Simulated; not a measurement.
# Stack of 1T-ZnBr2 under alpha-Ga2Se3 ferroelectric layer, upper layer turned by 180° in a perpendicular field

Wanted: the out-of-plane response of the stack of 1T-ZnBr2 under alpha-Ga2Se3 ferroelectric layer, upper layer turned by 180°. A positive field points along +c.

Program: an electronic-structure code. Level of theory: plane-wave DFT, PBE-D3(BJ), built-in PAW. Results are calculated unless marked as measured.

## 1. Set-up

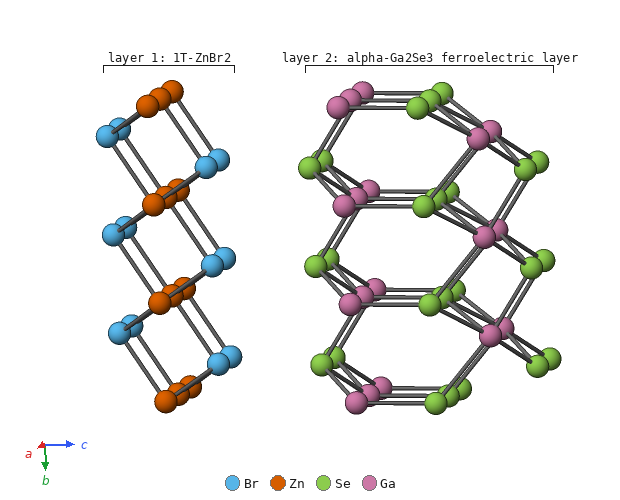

The starting structure, seen from the side, with the c axis across the page (bromine blue, zinc orange, selenium green, gallium pink). 2×3×1 cells are drawn. Some periodic images of atoms are drawn too.

The cell holds 8 atoms: 2 Br, 1 Zn, 3 Se and 2 Ga. Its edges and angles: a = 3.577 Å, b = 3.577 Å, c = 56.047 Å, α = 90.0°, β = 90.0°, γ = 120.0°. Regions: layer 1: 1T-ZnBr2, 3 atoms (2 Br and 1 Zn); layer 2: alpha-Ga2Se3 ferroelectric layer, 5 atoms (3 Se and 2 Ga). Vacuum lies along c.

## 2. Relaxation

The starting cell is a guess, so the in-plane lattice and the atoms are relaxed first, with the slab cut off from its images along the normal.

Contents of input.yaml:

```yaml
crystal:
  lattice:
    - [3.577297, 0.0, 0.0]
    - [-1.7886485, 3.0980300789, 0.0]
    - [0.0, 0.0, 56.0467812139]
  atoms:
    - { symbol: Br, position: [0.6666666667, 0.3333333333, 0.3880686728] }
    - { symbol: Zn, position: [0.0, 0.0, 0.4132853999] }
    - { symbol: Br, position: [0.3333333333, 0.6666666667, 0.4385021269] }
    - { symbol: Se, position: [0.3333333333, 0.6666666667, 0.4947051761] }
    - { symbol: Ga, position: [0.0, 0.0, 0.516820916] }
    - { symbol: Se, position: [0.0, 0.0, 0.5599991315] }
    - { symbol: Ga, position: [0.6666666667, 0.3333333333, 0.5896285299] }
    - { symbol: Se, position: [0.3333333333, 0.6666666667, 0.6119313272] }
  periodic: [true, true, false]
kpoints:
  mp_grid: { grid: [12, 12, 1] }
hamiltonian:
  xc: pbe
  dispersion: d3bj
scf:
  occupations: { method: fermi_dirac, width: 0.05 }
  convergence: { dr2_threshold: 1.0e-09 }
relax:
  f_tol: 0.004
  max_steps: 90
  cell: {}
output:
  write_potential: true
  write_density: true
  volumetric_format: npy
```

Command:

```sh
$ dft run input.yaml --threads 4 --pin off --max-ram 6144MiB --backend cpu --events-out ev --progress --plain --runs-dir out
```

Numbers of over 12 decimals in the logs are rounded to 6 here.

The program printed:

```text
Warning: relax.cell: scf.convergence.dr2_threshold = 1e-9 eV is looser than the 1.57369616256e-10 eV advised for a relaxation that steers and ends on the stress (1e-10 eV for each atom of the cell: 8, times the square of relax.cell.stress_2d_tol = 0.05 N/m over 22.5 Å (the atoms' height at the walk's start and 5 Å past either face), 2.218e-2 GPa, over a crystal's default 0.05). What an SCF threshold leaves in a stress goes as its square root, and in the free energy as the threshold itself, and one threshold admits the most on a small cell: [figures from the program's tests cut] Set scf.convergence.dr2_threshold to 1.57369616256e-10 eV or tighter. [rest of the remark cut]
Engine: dft, x86_64-unknown-linux-gnu
Pseudopotentials: kind: paw
Pseudopotential: Br, paw, valence charge 7, recommended cutoff 420 eV (normal), Br.paw
Pseudopotential: Zn, paw, valence charge 12, recommended cutoff 420 eV (normal), Zn.paw
Pseudopotential: Se, paw, valence charge 16, recommended cutoff 420 eV (normal), Se.paw
Pseudopotential: Ga, paw, valence charge 13, recommended cutoff 420 eV (normal), Ga.paw
Functional definition: PBE
  parameter kappa = 0.804
  parameter beta = 0.066725
  exchange = pbe_x(kappa = kappa, mu = beta*pi^2/3)
  correlation = pbe_c(beta = beta)
Crystal: 8 atoms, lattice volume = 621.143 Å³
Basis set: ecut = 420 eV, 11953 PW (Γ), exchange–correlation on 48×48×750 points (8 copies of the dense FFT grid, shifted against one another)
Bands: 60, of which v1, the nominal top of the filled ones, is band 50 counted from 1 (49 counted from 0)
Symmetry: 6 space group operations
Space group: P3m1 (ITA 156), of the structure as read, at distance tolerance 8.5e-5 Å
k-points: 19 of 144 (time reversal used)
Non-local potential: Br, projectors of the file, l = 0: 2, l = 1: 2, l = 2: 2
Non-local potential: Zn, projectors of the file, l = 0: 2, l = 1: 2, l = 2: 3, l = 3: 1
Non-local potential: Se, projectors of the file, l = 0: 2, l = 1: 2, l = 2: 3, l = 3: 1
Non-local potential: Ga, projectors of the file, l = 0: 2, l = 1: 2, l = 2: 3, l = 3: 1
PAW form: soft (Blöchl's): semilocal exchange-correlation on the pseudo side does not see the compensation charge
PAW one-centre angular grid: Br, 110 points (default); XC on 64 Gauss nodes
PAW one-centre angular grid: Zn, 590 points (default); XC on 64 Gauss nodes
PAW one-centre angular grid: Se, 590 points (default); XC on 64 Gauss nodes
PAW one-centre angular grid: Ga, 590 points (default); XC on 64 Gauss nodes
Initial density: superposition of atomic densities (neutral atoms: chi_scale 0, normalization atom), corrected by the library's trained network
Initial wavefunctions: pseudopotential atomic-orbital guess
Functional: x = pbe(κ = 0.804, μ = 0.219515), c = pbe(β = 0.066725)
SCF iter   1: F=—  HF=-32864.947719 eV  |F-HF|=—  |Δ(HF+E_count)|=         —  Δρ=1.66e-3  dr2=6.67e-1  ethr=1.77e-3  ⟨swp⟩=15.4  Hψ=6847  notcnv=0  defer=25
preconditioner: auto → Resta (q_TF=auto, 2.012 Å⁻¹)  ε∞=1.9  [insulator: Δε(μ)=0.874 eV  Ē_g=13.292 eV  σ=0.050 eV  W_gap=1.00  n_scr=34 (ndim 8)  ℏωp=12.5 eV  f_vac=0.713  D(μ)=0.00/eV (n_scr^D=0)  ε∞_Penn≈1.9  vacuum switching on, ρ_ref=1.3e-2 e/Å³]
SCF iter   2: F=—  HF=-32865.374127 eV  |F-HF|=—  |Δ(HF+E_count)|=   4.26e-1  Δρ=7.81e-3  dr2=2.56e1  ethr=6.67e-4  ⟨swp⟩=5.3  Hψ=1952  notcnv=0  defer=68  recentre
preconditioner: auto → LDOS  [metal: Δε(μ)=0.012 eV  Ē_g=13.014 eV  σ=0.050 eV  W_gap=0.06  n_scr=34 (ndim 8)  ℏωp=12.5 eV  f_vac=0.713  D(μ)=3.46/eV (n_scr^D=16)  β→1.0]
SCF iter   3: F=—  HF=-32864.920097 eV  |F-HF|=—  |Δ(HF+E_count)|=   4.54e-1  Δρ=9.96e-4  dr2=3.21e-1  ethr=6.67e-4  ⟨swp⟩=4.3  Hψ=1831  notcnv=0  defer=52
SCF iter   4: F=—  HF=-32864.899165 eV  |F-HF|=—  |Δ(HF+E_count)|=   2.09e-2  Δρ=8.95e-4  dr2=1.95e-1  ethr=3.21e-4  ⟨swp⟩=2.8  Hψ=1723  notcnv=0  defer=78
SCF iter   5: F=—  HF=-32864.887398 eV  |F-HF|=—  |Δ(HF+E_count)|=   1.18e-2  Δρ=4.17e-4  dr2=6.34e-2  ethr=1.95e-4  ⟨swp⟩=2.6  Hψ=1451  notcnv=0  defer=79
SCF iter   6: F=—  HF=-32864.881299 eV  |F-HF|=—  |Δ(HF+E_count)|=   6.10e-3  Δρ=3.26e-4  dr2=2.65e-2  ethr=6.34e-5  ⟨swp⟩=2.8  Hψ=1703  notcnv=0  defer=74
SCF iter   7: F=—  HF=-32864.879277 eV  |F-HF|=—  |Δ(HF+E_count)|=   2.02e-3  Δρ=1.74e-4  dr2=1.01e-2  ethr=2.65e-5  ⟨swp⟩=2.1  Hψ=1231  notcnv=0  defer=71
SCF iter   8: F=—  HF=-32864.877880 eV  |F-HF|=—  |Δ(HF+E_count)|=   1.40e-3  Δρ=1.01e-4  dr2=1.09e-3  ethr=1.01e-5  ⟨swp⟩=2.7  Hψ=1578  notcnv=0  defer=71
SCF iter   9: F=—  HF=-32864.877724 eV  |F-HF|=—  |Δ(HF+E_count)|=   1.56e-4  Δρ=7.45e-5  dr2=1.01e-4  ethr=1.09e-6  ⟨swp⟩=3.4  Hψ=1912  notcnv=0  defer=64
SCF iter  10: F=—  HF=-32864.877711 eV  |F-HF|=—  |Δ(HF+E_count)|=   1.30e-5  Δρ=2.85e-5  dr2=1.19e-5  ethr=1.01e-7  ⟨swp⟩=3.3  Hψ=2068  notcnv=0  defer=63
SCF iter  11: F=—  HF=-32864.877738 eV  |F-HF|=—  |Δ(HF+E_count)|=   2.66e-5  Δρ=8.46e-6  dr2=8.05e-7  ethr=1.19e-8  ⟨swp⟩=2.9  Hψ=1925  notcnv=0  defer=63
SCF iter  12: F=—  HF=-32864.877704 eV  |F-HF|=—  |Δ(HF+E_count)|=   3.32e-5  Δρ=4.13e-6  dr2=2.04e-7  ethr=8.05e-10  ⟨swp⟩=3.0  Hψ=2241  notcnv=0  defer=63
SCF iter  13: F=—  HF=-32864.877704 eV  |F-HF|=—  |Δ(HF+E_count)|=   5.05e-9  Δρ=1.88e-6  dr2=4.39e-8  ethr=2.04e-10  ⟨swp⟩=2.9  Hψ=1859  notcnv=0  defer=63
SCF iter  14: F=—  HF=-32864.877704 eV  |F-HF|=—  |Δ(HF+E_count)|=   1.58e-8  Δρ=5.98e-7  dr2=1.99e-9  ethr=4.39e-11  ⟨swp⟩=2.2  Hψ=1570  notcnv=0  defer=63
SCF iter  15: F=—  HF=-32864.877704 eV  |F-HF|=—  |Δ(HF+E_count)|=   6.62e-9  Δρ=2.93e-7  dr2=1.43e-9  ethr=1.00e-12  ⟨swp⟩=11.5  Hψ=9222  notcnv=0
SCF iter  16: F=-32864.877704 eV  HF=-32864.877704 eV  |F-HF|=2.27e-9  |Δ(HF+E_count)|=   2.18e-9  Δρ=1.24e-7  dr2=9.85e-11  ethr=1.00e-12  ⟨swp⟩=8.8  Hψ=7917  notcnv=0
SCF 1 converged in 16 iterations: F = -32864.877704 eV  dr2 = 9.85e-11
  greatest PAW one-centre occupation: 1.000 electrons in one spin orbital (limit 2), on the Se atom at site 7 (counted from 0), in its partial waves of l = 2
relax step   1: F+E_penalty+E_count = -32864.87770445 eV  Δ(F+E_penalty+E_count) = +0.000e0 eV  max|allowed force component| = 1.235e0 eV/Å  Δτ_max = 0.0000 Å  P = +15.342 N/m  Ω = 621.143 Å³  fix = [c, alpha, beta]  reactions: c +0.000 N/m  (16 SCF iters, accepted)
Crystal: 8 atoms, lattice volume = 657.883 Å³
Basis set: ecut = 420 eV, 12823 PW (Γ), exchange–correlation on 48×48×750 points (8 copies of the dense FFT grid, shifted against one another)
Initial density: handed on by an earlier stage of this run
Initial wavefunctions: those handed on with the density
[...]
Basis set: ecut = 420 eV, 13555 PW (Γ), exchange–correlation on 54×54×750 points (8 copies of the dense FFT grid, shifted against one another)
Initial wavefunctions: pseudopotential atomic-orbital guess (no wavefunctions were taken with the density)
iter 1 solved again at ethr=1.25e-6 eV; its pass at ethr=3.10e-3 eV (dr2=1.25e-3 eV) is discarded
SCF iter   1: F=—  HF=-32865.631224 eV  |F-HF|=—  |Δ(HF+E_count)|=         —  Δρ=6.10e-4  dr2=8.20e-5  ethr=1.25e-6  ⟨swp⟩=5.1  Hψ=10976  notcnv=0
preconditioner: auto → Resta (q_TF=auto, 1.977 Å⁻¹)  ε∞=1.8  [insulator: Δε(μ)=0.982 eV  Ē_g=12.913 eV  σ=0.050 eV  W_gap=1.00  n_scr=88 (ndim 8)  ℏωp=11.8 eV  f_vac=0.709  D(μ)=0.00/eV (n_scr^D=0)  ε∞_Penn≈1.8  vacuum switching on, ρ_ref=1.2e-2 e/Å³]
SCF iter   2: F=—  HF=-32865.662658 eV  |F-HF|=—  |Δ(HF+E_count)|=   3.14e-2  Δρ=3.10e-4  dr2=7.43e-5  ethr=8.20e-8  ⟨swp⟩=3.2  Hψ=2487  notcnv=0
SCF iter   3: F=—  HF=-32865.674186 eV  |F-HF|=—  |Δ(HF+E_count)|=   1.15e-2  Δρ=1.40e-4  dr2=2.91e-4  ethr=7.43e-8  ⟨swp⟩=3.1  Hψ=1732  notcnv=0  defer=1  recentre
SCF iter   4: F=—  HF=-32865.676846 eV  |F-HF|=—  |Δ(HF+E_count)|=   2.66e-3  Δρ=5.79e-5  dr2=2.02e-5  ethr=7.43e-8  ⟨swp⟩=2.2  Hψ=1376  notcnv=0  defer=1
SCF iter   5: F=—  HF=-32865.677530 eV  |F-HF|=—  |Δ(HF+E_count)|=   6.84e-4  Δρ=1.81e-5  dr2=7.92e-7  ethr=2.02e-8  ⟨swp⟩=2.3  Hψ=1604  notcnv=0  defer=2
SCF iter   6: F=—  HF=-32865.677598 eV  |F-HF|=—  |Δ(HF+E_count)|=   6.78e-5  Δρ=4.79e-6  dr2=1.31e-7  ethr=7.92e-10  ⟨swp⟩=2.8  Hψ=1972  notcnv=0  defer=4
SCF iter   7: F=—  HF=-32865.677606 eV  |F-HF|=—  |Δ(HF+E_count)|=   7.69e-6  Δρ=1.66e-6  dr2=2.37e-8  ethr=1.31e-10  ⟨swp⟩=2.6  Hψ=1926  notcnv=0  defer=5
SCF iter   8: F=—  HF=-32865.677607 eV  |F-HF|=—  |Δ(HF+E_count)|=   1.74e-6  Δρ=6.57e-7  dr2=3.96e-9  ethr=2.37e-11  ⟨swp⟩=3.0  Hψ=2148  notcnv=0  defer=5
iter 9 met the thresholds in force, and the SCF goes on: an eigenvalue changes by 2.10 meV, over its tolerance of 1.12 meV (output.eigenvalues, Limitations)
SCF iter   9: F=-32865.677607 eV  HF=-32865.677607 eV  |F-HF|=1.83e-8  |Δ(HF+E_count)|=   4.13e-8  Δρ=2.25e-7  dr2=4.91e-10  ethr=1.00e-12  ⟨swp⟩=22.8  Hψ=9985  notcnv=0
iter 10 met the thresholds in force, and the SCF goes on: an eigenvalue changes by 3.50 meV, over its tolerance of 1.05 meV (output.eigenvalues, Limitations)
SCF iter  10: F=-32865.677607 eV  HF=-32865.677607 eV  |F-HF|=3.78e-9  |Δ(HF+E_count)|=   1.47e-8  Δρ=9.45e-8  dr2=7.37e-11  ethr=1.00e-12  ⟨swp⟩=8.3  Hψ=7624  notcnv=0
Mixer restart at iter 10: flushing history
SCF iter  11: F=-32865.677607 eV  HF=-32865.677607 eV  |F-HF|=5.09e-10  |Δ(HF+E_count)|=   3.73e-9  Δρ=1.13e-7  dr2=4.61e-10  ethr=1.00e-12  ⟨swp⟩=8.5  Hψ=7699  notcnv=0
SCF 11 converged in 11 iterations: F = -32865.677607 eV  dr2 = 4.61e-10
relax step  11: F+E_penalty+E_count = -32865.67760745 eV  Δ(F+E_penalty+E_count) = -4.699e-3 eV  max|allowed force component| = 1.473e-3 eV/Å  Δτ_max = 0.0000 Å  P = +0.001 N/m  Ω = 691.432 Å³  fix = [c, alpha, beta]  reactions: c +0.000 N/m  stress off target by 1.45e-3 N/m on what of the cell is left free  SCF on the basis re-selected at this cell (its energy is not comparable with the rows above)  (11 SCF iters)
basis re-selected at this cell: Δ(F+E_penalty+E_count) = -4.699e-3 eV, ΔP = -0.002 N/m vs the last step (what re-selecting the basis moved, of the pressure what is left beyond the Pulay correction that the steps carried, after the strain that the cell walked since its last selection, with what the two solves' SCF thresholds leave and, on support functions, any second-order correction that the steps lacked; it is no measure of the basis error at this ecutwfc). The dense FFT grid was sized anew with the basis: this SCF ran on 27×27×375 points, the steps before it on 24×24×375, so part of this shift can come from that change (see relax.cell in the input reference). [rest of the remark cut]
WARN: The output density's exchange-correlation potential varies sharply where the density is thin. Do not read a vacuum level from v_tot or v_xc, or from such a field of the output density. On a cell that repeats whose density bears no net charge and no dipole along the vacuum's axis use v_es (v_loc + v_h of the components); under efield.dipole_correction with no amplitude use v_es + v_field, which holds any externa [...]
SCF converged after 11 iterations
an eigenvalue changed by more than its tolerance at an iteration that met the thresholds in force, so the SCF went on 2 times, its first undamped step at iteration 10: the last check found none over its tolerance
Free energy (F): -32865.677607 eV
Harris-Foulkes:  -32865.677607 eV  (|F-HF|=5.09e-10)
Internal energy: -32865.677604 eV  (E = F + TS)
E sigma→0 (E₀):  -32865.677606 eV
Entropy (-TS):   -0.000003 eV (-0.000 meV/atom)
Fermi energy:    -4.834099 eV
--- Per-component energies (eV) ---
  E_band       = -2568.293697
  E_kinetic    = 983.554611
  E_local      = -680836.171368  (includes V_loc(G=0)·N_el)
  E_nonlocal   = -174.813009
  E_hartree    = 339363.191918
  E_xc         = -1113.759059
  E_vxc        = -665.640746  (∫ρ·V_xc dr)
  E_paw        = -16042.061311  (= ΣΔE_a)
  E_vpaw       = -601.595494  (= ΣTr[D̂ρ^β])
  E_aug_tail   = -0.002374  (compensation charges beyond the density's cutoff)
  E_ewald      = 324956.447367
  E_disp       = -2.064377  (pairwise vdW)
  E_smearing   = -0.000003  (= −TS)
  E_closure    = -0.000000  (closes the sum)
  Σ components = -32865.677607   (vs F -32865.677607, Δ=0.00e0)
--- Forces (eV/Å), atoms counted from 1 ---
  atom   1  Br     0.00000000    -0.00000000     0.00122868
  atom   2  Zn    -0.00000000     0.00000000    -0.00002757
  atom   3  Br    -0.00000000     0.00000000    -0.00122653
  atom   4  Se    -0.00000000     0.00000000     0.00015641
  atom   5  Ga     0.00000000    -0.00000000     0.00136231
  atom   6  Se    -0.00000000     0.00000000     0.00038203
  atom   7  Ga     0.00000000    -0.00000000    -0.00040445
  atom   8  Se     0.00000000    -0.00000000    -0.00147371
  max |Σ_I F_I| component: 2.84e-6 eV/Å
--- 2D stress c σ (N/m, compression-positive) ---
        0.001451       0.000000      -0.000000
        0.000000       0.001451      -0.000000
       -0.000000      -0.000000       0.000000
  P = ½ c Tr σ = 0.0015 N/m
--- Band table (eV; the first three rows and the last of 19) ---
  k-point 0: bands = [... 46 lower, -5.7117, -5.7117, -5.5743, -5.5743, -4.3921, -3.8927, -3.2808, -2.0998, ... 6 higher]
  k-point 1: bands = [... 46 lower, -6.3599, -6.0195, -5.8046, -5.4188, -3.9816, -3.6038, -2.8715, -1.7754, ... 6 higher]
  k-point 2: bands = [... 46 lower, -6.7385, -6.4551, -6.3339, -5.3788, -3.4723, -3.2356, -2.5942, -1.6487, ... 6 higher]
  k-point 18: bands = [... 46 lower, -8.1985, -7.7768, -7.4744, -5.9654, -3.4741, -3.3636, -2.8969, -1.3375, ... 6 higher]
  the weakly bound empty levels are not read free of the cell's end (no_gap_told)
--- Relaxed structure (10 steps of the walk, 8 accepted, 1 SCFs on fresh bases) ---
  F+E_penalty+E_count = -32865.67760745 eV   max|allowed force component| = 1.473e-3 eV/Å   (the final SCF, on the basis selected at the relaxed cell)
  cell:  # Å, volume = 691.4316 Å³
    - [3.774279, 0.0, 0]
    - [-1.887139, 3.268621, 0]
    - [0, 0, 56.0467812139]
  atoms:
    - { symbol: Br, position: [0.666667, 0.333333, 0.380109] }
    - { symbol: Zn, position: [-3.02383597187321e-17, -2.255140518769832e-17, 0.406539] }
    - { symbol: Br, position: [0.333333, 0.666667, 0.432934] }
    - { symbol: Se, position: [0.333333, 0.666667, 0.501177] }
    - { symbol: Ga, position: [-9.708916263501668e-18, -2.255140518769849e-17, 0.521877] }
    - { symbol: Se, position: [-1.2164356333863311e-17, -2.255140518769849e-17, 0.563644] }
    - { symbol: Ga, position: [0.666667, 0.333333, 0.592091] }
    - { symbol: Se, position: [0.333333, 0.666667, 0.614571] }
```

It took 8.6 min on 4 threads of Intel Xeon at 2.50GHz (Skylake/Cascade Lake), shared host; peak memory 1.6 GiB.

Relaxation path:

```tsv
step	energy less that of the first step (eV)	largest force component (eV/Å)	volume (Å³)
1	0.0000	1.2346	621.14
2	-0.6406	0.2857	657.88
3	-0.7670	0.2017	677.41
4	-0.6988	1.0876	694.42
5	-0.7912	0.1260	693.03
6	-0.7941	0.0896	692.41
7	-0.7938	0.1507	691.69
8	-0.7950	0.0085	691.64
9	-0.7952	0.0062	691.56
10	-0.7952	0.0014	691.43
11*	-0.7999	0.0015	691.43
```

Relaxation steps marked * repeat the geometry before them on a plane-wave basis chosen anew for their cell, so energy and pressure can jump there. Relaxation steps 4, 7 were tried and not accepted.

The run keeps the 6 symmetry operations that it works with, so distortions that break them were not tested.

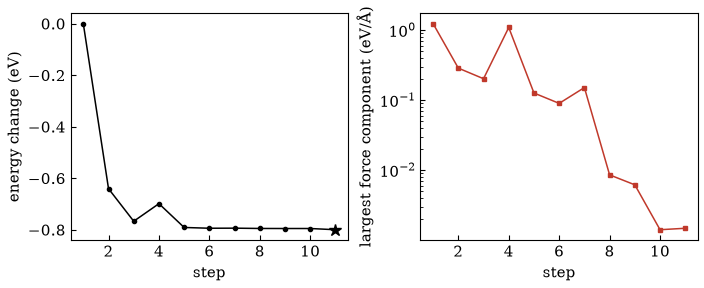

Energy and largest force along the relaxation. Stars mark steps on a basis chosen anew.

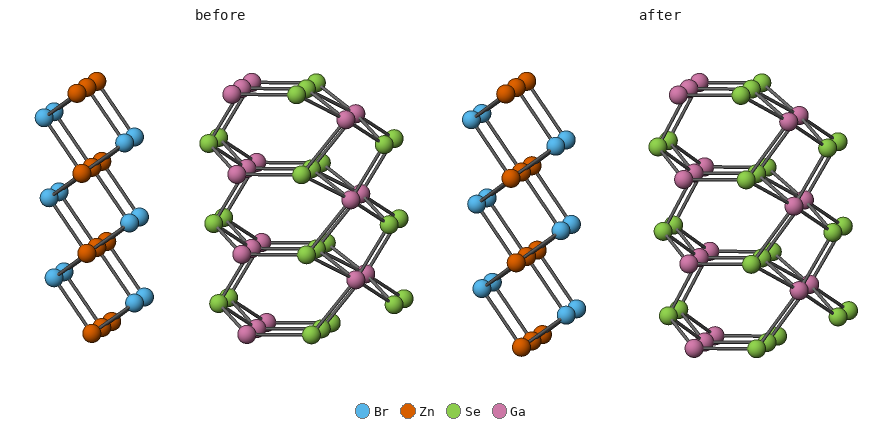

The structure before and after the relaxation, drawn at the same scale.

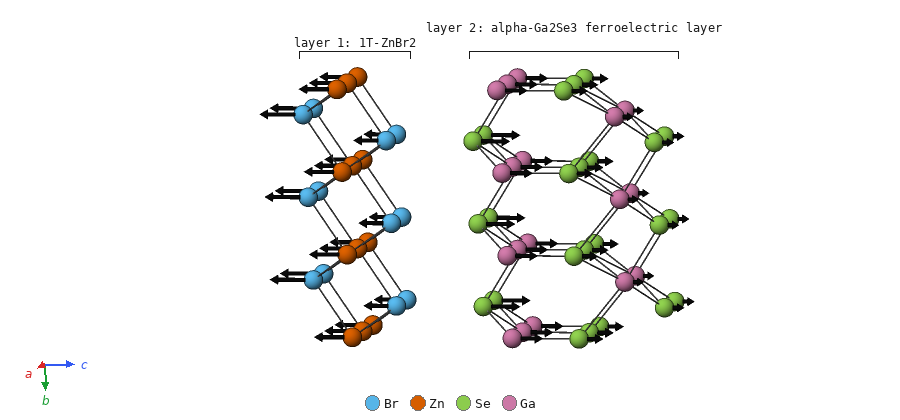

Displacements in the relaxation, exaggerated, measured against the changing cell; the longest in the cell stands for 0.45 Å. 2×3×1 cells are drawn. Some periodic images of atoms are drawn too.

```tsv
cell as run	before	after	change
a (Å)	3.577	3.774	+5.5 %
b (Å)	3.577	3.774	+5.5 %
```

The atoms that moved most (Å, along periodic axes as changes of fractional coordinates times the final cell, across vacuum about the mean position):

```tsv
atom	dx	dy	dz	length
Br1	0.000	0.000	-0.446	0.446
Zn2	0.000	0.000	-0.378	0.378
Se4	0.000	0.000	0.363	0.363
Br3	0.000	0.000	-0.312	0.312
Ga5	0.000	0.000	0.283	0.283
Se6	0.000	0.000	0.204	0.204
Se8	0.000	0.000	0.148	0.148
Ga7	0.000	0.000	0.138	0.138
```

The relaxed structure:

```cif
data_structure
_symmetry_space_group_name_H-M 'P 1'
_symmetry_Int_Tables_number 1
_cell_length_a 3.7743
_cell_length_b 3.7743
_cell_length_c 56.0468
_cell_angle_alpha 90.000
_cell_angle_beta 90.000
_cell_angle_gamma 120.000
_cell_volume 691.43
loop_
_atom_site_label
_atom_site_type_symbol
_atom_site_fract_x
_atom_site_fract_y
_atom_site_fract_z
_atom_site_occupancy
Br1 Br 0.66667 0.33333 0.38011 1
Zn2 Zn 0.00000 0.00000 0.40654 1
Br3 Br 0.33333 0.66667 0.43293 1
Se4 Se 0.33333 0.66667 0.50118 1
Ga5 Ga 0.00000 0.00000 0.52188 1
Se6 Se 0.00000 0.00000 0.56364 1
Ga7 Ga 0.66667 0.33333 0.59209 1
Se8 Se 0.33333 0.66667 0.61457 1
```

The lattice constant a goes from 3.577 to 3.774 Å.

(Continued in part 2 of 2.)

[Logs are printed without paths, hosts, clocks, repeated set-up lines and the standing remarks that a program may print on its own settings, such as how far it seeks lower states.]

[Hosts, paths, dates, database ids (printed as entryN), source tags and the programs' standing remarks are cut or masked in the printed files.]

[Maps of the electrostatic potential energy from the program leave out the sawtooth potential of an applied field or a dipole correction, so their vacuum need not be flat; planar profiles and work functions include it.]
